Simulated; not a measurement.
Molecular dynamics of AlSiH4Cl2F (part 1 of 4)

The run: molecular dynamics of AlSiH4Cl2F. Method and program: RKS PBE0-D4/6-31G*.

It belongs to a series of runs on one base structure; here: dynamics from the highest image of the converged band.

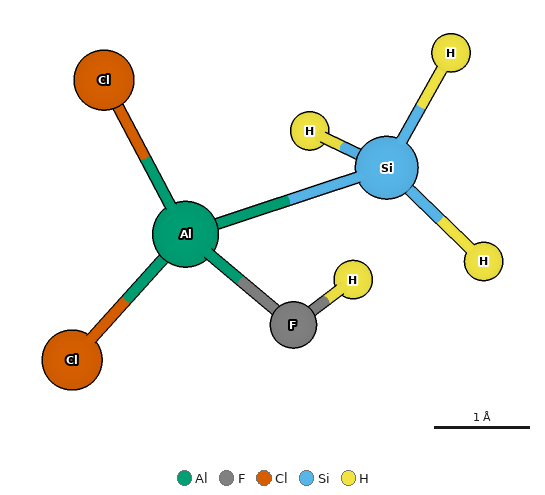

Fig. 1: The structure as given in the input (ball-and-stick view, seen at a tilt). Sticks mark near contacts.

The input:
```yaml
crystal:
  periodic: [false, false, false]
  atoms:
    - { symbol: Al, position_ang: [-0.029816, -0.302561, -0.058097] }
    - { symbol: F, position_ang: [0.139613, 0.363583, 1.660524] }
    - { symbol: Cl, position_ang: [1.654095, 0.139151, -1.217419] }
    - { symbol: Cl, position_ang: [-1.954162, 0.092377, -0.782586] }
    - { symbol: Si, position_ang: [0.15355, -2.631596, 1.014217] }
    - { symbol: H, position_ang: [-0.438221, -3.271581, -0.197795] }
    - { symbol: H, position_ang: [1.545321, -3.124437, 1.190991] }
    - { symbol: H, position_ang: [-0.676751, -3.039969, 2.183293] }
    - { symbol: H, position_ang: [0.158173, -0.741667, 1.737071] }
basis:
  gaussian: { orbitals: "6-31G*" }
hamiltonian:
  xc: pbe0
  dispersion: d4
md:
  timestep: 0.5
  n_steps: 200
  ensemble: nve
  temperature: 100.0
  initial_velocities: maxwell_boltzmann
  seed: 3512
```

Run as:
```bash
dft run input.yaml --threads 2 --pin off --max-ram 3072MiB --backend cpu --events-out ev --progress --plain --runs-dir out
```

Log:
```
Engine: dft, aarch64-unknown-linux-gnu
Functional definition: PBE0
  parameter a = 0.25
  parameter kappa = 0.804
  parameter beta = 0.06672455060314922
  exchange = (1 - a)*pbe_x(kappa = kappa, mu = beta*pi^2/3) + a*exact_x
  correlation = pbe_c(beta = beta)
993 factors; integrals over basis functions are off by at most 7.1e-4 eV
mean field evaluation 1: about -42284.9543 eV, gradient 2.6e1 eV
mean field evaluation 2: about -42284.5101 eV, gradient 3.3e1 eV
mean field evaluation 4: about -42286.3453 eV, gradient 9.3e-1 eV
mean field evaluation 8: about -42286.3682 eV, gradient 1.3e-2 eV
mean field -42286.36818469 eV, -1553.9953680574 hartree, gradient 8.5e-5 eV, S^2 0.000000; 0 other end points of the search recorded, 0 dependent functions left out
the calculation of the forces begins
reference -42286.36821987 eV, -1553.9953693503 hartree; 37, 37 occupied and 62, 62 virtual orbitals, 993 factors
md step     0: t =     0.00 fs  T =   100.0 K  F+E_penalty+E_count = -42286.58297195 eV  E_kin = 0.090482 eV  conserved = -42286.49248996 eV  (23 SCF iters)
these checks for a lower state are left out or cut short: starts, cluster_reference, orbital_swaps, neighbouring_geometries, increment
993 factors; integrals over basis functions are off by at most 7.0e-4 eV
mean field evaluation 16: about -42286.3669 eV, gradient 2.6e-1 eV
mean field -42286.36720543 eV, -1553.9953320706 hartree, gradient 9.5e-6 eV, S^2 0.000000; 0 other end points of the search recorded, 0 dependent functions left out
the calculation of the forces begins
reference -42286.36724061 eV, -1553.9953333633 hartree; 37, 37 occupied and 62, 62 virtual orbitals, 993 factors
md step     1: t =     0.50 fs  T =    98.9 K  F+E_penalty+E_count = -42286.58200947 eV  E_kin = 0.089527 eV  conserved = -42286.49248257 eV  (23 SCF iters)
[... from here on the SCF iterations and repeated set-up lines of each step are left out, up to the last step ...]
md step     2: t =     1.00 fs  T =    96.0 K  F+E_penalty+E_count = -42286.57930921 eV  E_kin = 0.086852 eV  conserved = -42286.49245695 eV  (23 SCF iters)
md step     3: t =     1.50 fs  T =    91.6 K  F+E_penalty+E_count = -42286.57528109 eV  E_kin = 0.082864 eV  conserved = -42286.49241735 eV  (23 SCF iters)
md step     4: t =     2.00 fs  T =    86.4 K  F+E_penalty+E_count = -42286.57055474 eV  E_kin = 0.078184 eV  conserved = -42286.49237073 eV  (23 SCF iters)
md step     5: t =     2.50 fs  T =    81.3 K  F+E_penalty+E_count = -42286.56586965 eV  E_kin = 0.073544 eV  conserved = -42286.49232560 eV  (23 SCF iters)
md step     6: t =     3.00 fs  T =    77.0 K  F+E_penalty+E_count = -42286.56194176 eV  E_kin = 0.069652 eV  conserved = -42286.49229009 eV  (22 SCF iters)
md step     7: t =     3.50 fs  T =    74.1 K  F+E_penalty+E_count = -42286.55933306 eV  E_kin = 0.067062 eV  conserved = -42286.49227074 eV  (22 SCF iters)
md step     8: t =     4.00 fs  T =    73.0 K  F+E_penalty+E_count = -42286.55835003 eV  E_kin = 0.066080 eV  conserved = -42286.49227039 eV  (22 SCF iters)
md step     9: t =     4.50 fs  T =    73.7 K  F+E_penalty+E_count = -42286.55899563 eV  E_kin = 0.066707 eV  conserved = -42286.49228879 eV  (22 SCF iters)
md step    10: t =     5.00 fs  T =    75.9 K  F+E_penalty+E_count = -42286.56097975 eV  E_kin = 0.068658 eV  conserved = -42286.49232134 eV  (22 SCF iters)
md step    11: t =     5.50 fs  T =    78.9 K  F+E_penalty+E_count = -42286.56378831 eV  E_kin = 0.071427 eV  conserved = -42286.49236121 eV  (23 SCF iters)
md step    12: t =     6.00 fs  T =    82.2 K  F+E_penalty+E_count = -42286.56678924 eV  E_kin = 0.074388 eV  conserved = -42286.49240087 eV  (23 SCF iters)
md step    13: t =     6.50 fs  T =    85.0 K  F+E_penalty+E_count = -42286.56935218 eV  E_kin = 0.076919 eV  conserved = -42286.49243343 eV  (23 SCF iters)
md step    14: t =     7.00 fs  T =    86.8 K  F+E_penalty+E_count = -42286.57095884 eV  E_kin = 0.078505 eV  conserved = -42286.49245370 eV  (23 SCF iters)
md step    15: t =     7.50 fs  T =    87.1 K  F+E_penalty+E_count = -42286.57128637 eV  E_kin = 0.078828 eV  conserved = -42286.49245873 eV  (24 SCF iters)
md step    16: t =     8.00 fs  T =    86.0 K  F+E_penalty+E_count = -42286.57025487 eV  E_kin = 0.077807 eV  conserved = -42286.49244826 eV  (24 SCF iters)
md step    17: t =     8.50 fs  T =    83.6 K  F+E_penalty+E_count = -42286.56803498 eV  E_kin = 0.075611 eV  conserved = -42286.49242419 eV  (24 SCF iters)
md step    18: t =     9.00 fs  T =    80.3 K  F+E_penalty+E_count = -42286.56501851 eV  E_kin = 0.072628 eV  conserved = -42286.49239007 eV  (24 SCF iters)
md step    19: t =     9.50 fs  T =    76.7 K  F+E_penalty+E_count = -42286.56175786 eV  E_kin = 0.069407 eV  conserved = -42286.49235135 eV  (24 SCF iters)
md step    20: t =    10.00 fs  T =    73.6 K  F+E_penalty+E_count = -42286.55888020 eV  E_kin = 0.066566 eV  conserved = -42286.49231412 eV  (24 SCF iters)
md step    21: t =    10.50 fs  T =    71.5 K  F+E_penalty+E_count = -42286.55698946 eV  E_kin = 0.064705 eV  conserved = -42286.49228451 eV  (24 SCF iters)
md step    22: t =    11.00 fs  T =    71.1 K  F+E_penalty+E_count = -42286.55656891 eV  E_kin = 0.064301 eV  conserved = -42286.49226748 eV  (24 SCF iters)
md step    23: t =    11.50 fs  T =    72.5 K  F+E_penalty+E_count = -42286.55790064 eV  E_kin = 0.065634 eV  conserved = -42286.49226623 eV  (24 SCF iters)
md step    24: t =    12.00 fs  T =    76.0 K  F+E_penalty+E_count = -42286.56101465 eV  E_kin = 0.068733 eV  conserved = -42286.49228145 eV  (23 SCF iters)
md step    25: t =    12.50 fs  T =    81.1 K  F+E_penalty+E_count = -42286.56567800 eV  E_kin = 0.073367 eV  conserved = -42286.49231108 eV  (23 SCF iters)
md step    26: t =    13.00 fs  T =    87.4 K  F+E_penalty+E_count = -42286.57142689 eV  E_kin = 0.079076 eV  conserved = -42286.49235075 eV  (23 SCF iters)
md step    27: t =    13.50 fs  T =    94.2 K  F+E_penalty+E_count = -42286.57763759 eV  E_kin = 0.085243 eV  conserved = -42286.49239412 eV  (23 SCF iters)
md step    28: t =    14.00 fs  T =   100.8 K  F+E_penalty+E_count = -42286.58362754 eV  E_kin = 0.091194 eV  conserved = -42286.49243385 eV  (23 SCF iters)
md step    29: t =    14.50 fs  T =   106.4 K  F+E_penalty+E_count = -42286.58877138 eV  E_kin = 0.096309 eV  conserved = -42286.49246285 eV  (23 SCF iters)
md step    30: t =    15.00 fs  T =   110.7 K  F+E_penalty+E_count = -42286.59261391 eV  E_kin = 0.100138 eV  conserved = -42286.49247561 eV  (23 SCF iters)
md step    31: t =    15.50 fs  T =   113.3 K  F+E_penalty+E_count = -42286.59495885 eV  E_kin = 0.102490 eV  conserved = -42286.49246899 eV  (23 SCF iters)
md step    32: t =    16.00 fs  T =   114.4 K  F+E_penalty+E_count = -42286.59591578 eV  E_kin = 0.103472 eV  conserved = -42286.49244364 eV  (23 SCF iters)
md step    33: t =    16.50 fs  T =   114.4 K  F+E_penalty+E_count = -42286.59588980 eV  E_kin = 0.103486 eV  conserved = -42286.49240390 eV  (23 SCF iters)
md step    34: t =    17.00 fs  T =   114.0 K  F+E_penalty+E_count = -42286.59551249 eV  E_kin = 0.103155 eV  conserved = -42286.49235724 eV  (23 SCF iters)
md step    35: t =    17.50 fs  T =   114.1 K  F+E_penalty+E_count = -42286.59552381 eV  E_kin = 0.103211 eV  conserved = -42286.49231282 eV  (23 SCF iters)
md step    36: t =    18.00 fs  T =   115.3 K  F+E_penalty+E_count = -42286.59662800 eV  E_kin = 0.104349 eV  conserved = -42286.49227947 eV  (24 SCF iters)
md step    37: t =    18.50 fs  T =   118.4 K  F+E_penalty+E_count = -42286.59935368 eV  E_kin = 0.107090 eV  conserved = -42286.49226408 eV  (24 SCF iters)
md step    38: t =    19.00 fs  T =   123.4 K  F+E_penalty+E_count = -42286.60394618 eV  E_kin = 0.111676 eV  conserved = -42286.49226998 eV  (24 SCF iters)
md step    39: t =    19.50 fs  T =   130.4 K  F+E_penalty+E_count = -42286.61031386 eV  E_kin = 0.118017 eV  conserved = -42286.49229670 eV  (24 SCF iters)
md step    40: t =    20.00 fs  T =   138.9 K  F+E_penalty+E_count = -42286.61803602 eV  E_kin = 0.125696 eV  conserved = -42286.49234004 eV  (24 SCF iters)
md step    41: t =    20.50 fs  T =   148.1 K  F+E_penalty+E_count = -42286.62642997 eV  E_kin = 0.134037 eV  conserved = -42286.49239275 eV  (24 SCF iters)
md step    42: t =    21.00 fs  T =   157.2 K  F+E_penalty+E_count = -42286.63466781 eV  E_kin = 0.142223 eV  conserved = -42286.49244499 eV  (24 SCF iters)
md step    43: t =    21.50 fs  T =   165.2 K  F+E_penalty+E_count = -42286.64193120 eV  E_kin = 0.149445 eV  conserved = -42286.49248637 eV  (24 SCF iters)
md step    44: t =    22.00 fs  T =   171.4 K  F+E_penalty+E_count = -42286.64758355 eV  E_kin = 0.155078 eV  conserved = -42286.49250600 eV  (28 SCF iters)
md step    45: t =    22.50 fs  T =   175.5 K  F+E_penalty+E_count = -42286.65133669 eV  E_kin = 0.158840 eV  conserved = -42286.49249628 eV  (28 SCF iters)
md step    46: t =    23.00 fs  T =   177.8 K  F+E_penalty+E_count = -42286.65336473 eV  E_kin = 0.160909 eV  conserved = -42286.49245621 eV  (28 SCF iters)
md step    47: t =    23.50 fs  T =   179.0 K  F+E_penalty+E_count = -42286.65431228 eV  E_kin = 0.161918 eV  conserved = -42286.49239407 eV  (24 SCF iters)
md step    48: t =    24.00 fs  T =   180.0 K  F+E_penalty+E_count = -42286.65515742 eV  E_kin = 0.162830 eV  conserved = -42286.49232731 eV  (24 SCF iters)
md step    49: t =    24.50 fs  T =   182.0 K  F+E_penalty+E_count = -42286.65694039 eV  E_kin = 0.164664 eV  conserved = -42286.49227660 eV  (24 SCF iters)
md step    50: t =    25.00 fs  T =   185.9 K  F+E_penalty+E_count = -42286.66044581 eV  E_kin = 0.168188 eV  conserved = -42286.49225807 eV  (24 SCF iters)
md step    51: t =    25.50 fs  T =   192.0 K  F+E_penalty+E_count = -42286.66596712 eV  E_kin = 0.173692 eV  conserved = -42286.49227464 eV  (23 SCF iters)
md step    52: t =    26.00 fs  T =   200.0 K  F+E_penalty+E_count = -42286.67326405 eV  E_kin = 0.180949 eV  conserved = -42286.49231530 eV  (24 SCF iters)
md step    53: t =    26.50 fs  T =   209.3 K  F+E_penalty+E_count = -42286.68172360 eV  E_kin = 0.189360 eV  conserved = -42286.49236343 eV  (24 SCF iters)
md step    54: t =    27.00 fs  T =   219.1 K  F+E_penalty+E_count = -42286.69062513 eV  E_kin = 0.198222 eV  conserved = -42286.49240273 eV  (24 SCF iters)
md step    55: t =    27.50 fs  T =   228.7 K  F+E_penalty+E_count = -42286.69938632 eV  E_kin = 0.206961 eV  conserved = -42286.49242507 eV  (24 SCF iters)
md step    56: t =    28.00 fs  T =   237.9 K  F+E_penalty+E_count = -42286.70768914 eV  E_kin = 0.215258 eV  conserved = -42286.49243119 eV  (24 SCF iters)
md step    57: t =    28.50 fs  T =   246.5 K  F+E_penalty+E_count = -42286.71546796 eV  E_kin = 0.223040 eV  conserved = -42286.49242795 eV  (24 SCF iters)
md step    58: t =    29.00 fs  T =   254.6 K  F+E_penalty+E_count = -42286.72280075 eV  E_kin = 0.230377 eV  conserved = -42286.49242423 eV  (24 SCF iters)
md step    59: t =    29.50 fs  T =   262.3 K  F+E_penalty+E_count = -42286.72976816 eV  E_kin = 0.237341 eV  conserved = -42286.49242708 eV  (24 SCF iters)
md step    60: t =    30.00 fs  T =   269.6 K  F+E_penalty+E_count = -42286.73634168 eV  E_kin = 0.243903 eV  conserved = -42286.49243877 eV  (25 SCF iters)
md step    61: t =    30.50 fs  T =   276.2 K  F+E_penalty+E_count = -42286.74234624 eV  E_kin = 0.249890 eV  conserved = -42286.49245576 eV  (23 SCF iters)
md step    62: t =    31.00 fs  T =   281.9 K  F+E_penalty+E_count = -42286.74751979 eV  E_kin = 0.255051 eV  conserved = -42286.49246879 eV  (23 SCF iters)
md step    63: t =    31.50 fs  T =   286.5 K  F+E_penalty+E_count = -42286.75166432 eV  E_kin = 0.259199 eV  conserved = -42286.49246501 eV  (27 SCF iters)
md step    64: t =    32.00 fs  T =   290.0 K  F+E_penalty+E_count = -42286.75484280 eV  E_kin = 0.262408 eV  conserved = -42286.49243495 eV  (27 SCF iters)
md step    65: t =    32.50 fs  T =   293.0 K  F+E_penalty+E_count = -42286.75752142 eV  E_kin = 0.265142 eV  conserved = -42286.49237980 eV  (27 SCF iters)
md step    66: t =    33.00 fs  T =   296.4 K  F+E_penalty+E_count = -42286.76054043 eV  E_kin = 0.268223 eV  conserved = -42286.49231788 eV  (23 SCF iters)
md step    67: t =    33.50 fs  T =   301.2 K  F+E_penalty+E_count = -42286.76483829 eV  E_kin = 0.272560 eV  conserved = -42286.49227786 eV  (23 SCF iters)
md step    68: t =    34.00 fs  T =   308.0 K  F+E_penalty+E_count = -42286.77100880 eV  E_kin = 0.278724 eV  conserved = -42286.49228516 eV  (22 SCF iters)
md step    69: t =    34.50 fs  T =   316.7 K  F+E_penalty+E_count = -42286.77891491 eV  E_kin = 0.286568 eV  conserved = -42286.49234695 eV  (23 SCF iters)
md step    70: t =    35.00 fs  T =   326.2 K  F+E_penalty+E_count = -42286.78760615 eV  E_kin = 0.295165 eV  conserved = -42286.49244133 eV  (23 SCF iters)
md step    71: t =    35.50 fs  T =   335.0 K  F+E_penalty+E_count = -42286.79564394 eV  E_kin = 0.303113 eV  conserved = -42286.49253130 eV  (23 SCF iters)
md step    72: t =    36.00 fs  T =   341.6 K  F+E_penalty+E_count = -42286.80166205 eV  E_kin = 0.309078 eV  conserved = -42286.49258360 eV  (23 SCF iters)
md step    73: t =    36.50 fs  T =   345.1 K  F+E_penalty+E_count = -42286.80487210 eV  E_kin = 0.312287 eV  conserved = -42286.49258493 eV  (23 SCF iters)
md step    74: t =    37.00 fs  T =   345.6 K  F+E_penalty+E_count = -42286.80527958 eV  E_kin = 0.312737 eV  conserved = -42286.49254251 eV  (23 SCF iters)
md step    75: t =    37.50 fs  T =   343.8 K  F+E_penalty+E_count = -42286.80357182 eV  E_kin = 0.311094 eV  conserved = -42286.49247791 eV  (23 SCF iters)
md step    76: t =    38.00 fs  T =   340.8 K  F+E_penalty+E_count = -42286.80078160 eV  E_kin = 0.308366 eV  conserved = -42286.49241576 eV  (23 SCF iters)
md step    77: t =    38.50 fs  T =   337.7 K  F+E_penalty+E_count = -42286.79789478 eV  E_kin = 0.305520 eV  conserved = -42286.49237515 eV  (23 SCF iters)
md step    78: t =    39.00 fs  T =   335.1 K  F+E_penalty+E_count = -42286.79554402 eV  E_kin = 0.303179 eV  conserved = -42286.49236530 eV  (22 SCF iters)
md step    79: t =    39.50 fs  T =   333.2 K  F+E_penalty+E_count = -42286.79387397 eV  E_kin = 0.301492 eV  conserved = -42286.49238166 eV  (23 SCF iters)
md step    80: t =    40.00 fs  T =   331.8 K  F+E_penalty+E_count = -42286.79261629 eV  E_kin = 0.300207 eV  conserved = -42286.49240925 eV  (23 SCF iters)
md step    81: t =    40.50 fs  T =   330.4 K  F+E_penalty+E_count = -42286.79133688 eV  E_kin = 0.298911 eV  conserved = -42286.49242593 eV  (23 SCF iters)
md step    82: t =    41.00 fs  T =   328.6 K  F+E_penalty+E_count = -42286.78976436 eV  E_kin = 0.297348 eV  conserved = -42286.49241675 eV  (25 SCF iters)
md step    83: t =    41.50 fs  T =   326.7 K  F+E_penalty+E_count = -42286.78802092 eV  E_kin = 0.295638 eV  conserved = -42286.49238341 eV  (22 SCF iters)
md step    84: t =    42.00 fs  T =   325.2 K  F+E_penalty+E_count = -42286.78659448 eV  E_kin = 0.294247 eV  conserved = -42286.49234776 eV  (22 SCF iters)
md step    85: t =    42.50 fs  T =   324.6 K  F+E_penalty+E_count = -42286.78600422 eV  E_kin = 0.293663 eV  conserved = -42286.49234093 eV  (22 SCF iters)
md step    86: t =    43.00 fs  T =   324.9 K  F+E_penalty+E_count = -42286.78632971 eV  E_kin = 0.293948 eV  conserved = -42286.49238202 eV  (22 SCF iters)
md step    87: t =    43.50 fs  T =   325.4 K  F+E_penalty+E_count = -42286.78692851 eV  E_kin = 0.294467 eV  conserved = -42286.49246150 eV  (22 SCF iters)
md step    88: t =    44.00 fs  T =   325.0 K  F+E_penalty+E_count = -42286.78658791 eV  E_kin = 0.294045 eV  conserved = -42286.49254331 eV  (22 SCF iters)
md step    89: t =    44.50 fs  T =   322.1 K  F+E_penalty+E_count = -42286.78406670 eV  E_kin = 0.291479 eV  conserved = -42286.49258739 eV  (22 SCF iters)
md step    90: t =    45.00 fs  T =   316.2 K  F+E_penalty+E_count = -42286.77870680 eV  E_kin = 0.286135 eV  conserved = -42286.49257159 eV  (22 SCF iters)
md step    91: t =    45.50 fs  T =   307.5 K  F+E_penalty+E_count = -42286.77077423 eV  E_kin = 0.278273 eV  conserved = -42286.49250129 eV  (22 SCF iters)
md step    92: t =    46.00 fs  T =   297.3 K  F+E_penalty+E_count = -42286.76138067 eV  E_kin = 0.268977 eV  conserved = -42286.49240318 eV  (22 SCF iters)
md step    93: t =    46.50 fs  T =   287.1 K  F+E_penalty+E_count = -42286.75207091 eV  E_kin = 0.259759 eV  conserved = -42286.49231226 eV  (22 SCF iters)
md step    94: t =    47.00 fs  T =   278.5 K  F+E_penalty+E_count = -42286.74428056 eV  E_kin = 0.252023 eV  conserved = -42286.49225740 eV  (22 SCF iters)
md step    95: t =    47.50 fs  T =   272.6 K  F+E_penalty+E_count = -42286.73887639 eV  E_kin = 0.246623 eV  conserved = -42286.49225351 eV  (22 SCF iters)
md step    96: t =    48.00 fs  T =   269.3 K  F+E_penalty+E_count = -42286.73592123 eV  E_kin = 0.243624 eV  conserved = -42286.49229726 eV  (22 SCF iters)
md step    97: t =    48.50 fs  T =   267.9 K  F+E_penalty+E_count = -42286.73473040 eV  E_kin = 0.242363 eV  conserved = -42286.49236774 eV  (22 SCF iters)
md step    98: t =    49.00 fs  T =   267.2 K  F+E_penalty+E_count = -42286.73420130 eV  E_kin = 0.241767 eV  conserved = -42286.49243447 eV  (22 SCF iters)
md step    99: t =    49.50 fs  T =   266.2 K  F+E_penalty+E_count = -42286.73329575 eV  E_kin = 0.240827 eV  conserved = -42286.49246879 eV  (22 SCF iters)
md step   100: t =    50.00 fs  T =   264.2 K  F+E_penalty+E_count = -42286.73147411 eV  E_kin = 0.239013 eV  conserved = -42286.49246080 eV  (22 SCF iters)
md step   101: t =    50.50 fs  T =   261.3 K  F+E_penalty+E_count = -42286.72884418 eV  E_kin = 0.236418 eV  conserved = -42286.49242585 eV  (23 SCF iters)
md step   102: t =    51.00 fs  T =   258.1 K  F+E_penalty+E_count = -42286.72591783 eV  E_kin = 0.233520 eV  conserved = -42286.49239763 eV  (23 SCF iters)
md step   103: t =    51.50 fs  T =   255.0 K  F+E_penalty+E_count = -42286.72310453 eV  E_kin = 0.230701 eV  conserved = -42286.49240398 eV  (23 SCF iters)
md step   104: t =    52.00 fs  T =   251.8 K  F+E_penalty+E_count = -42286.72029614 eV  E_kin = 0.227851 eV  conserved = -42286.49244532 eV  (22 SCF iters)
md step   105: t =    52.50 fs  T =   248.0 K  F+E_penalty+E_count = -42286.71686284 eV  E_kin = 0.224370 eV  conserved = -42286.49249272 eV  (26 SCF iters)
```

Cost: a run of the PBE0-D4/6-31G* dynamics calculation behind this (9 atoms in its input) took 10 min of wall time on 2 threads of Arm Neoverse V2, with a peak memory of 0.22 GiB. The host was shared, so the time is rough. The program was a development build.
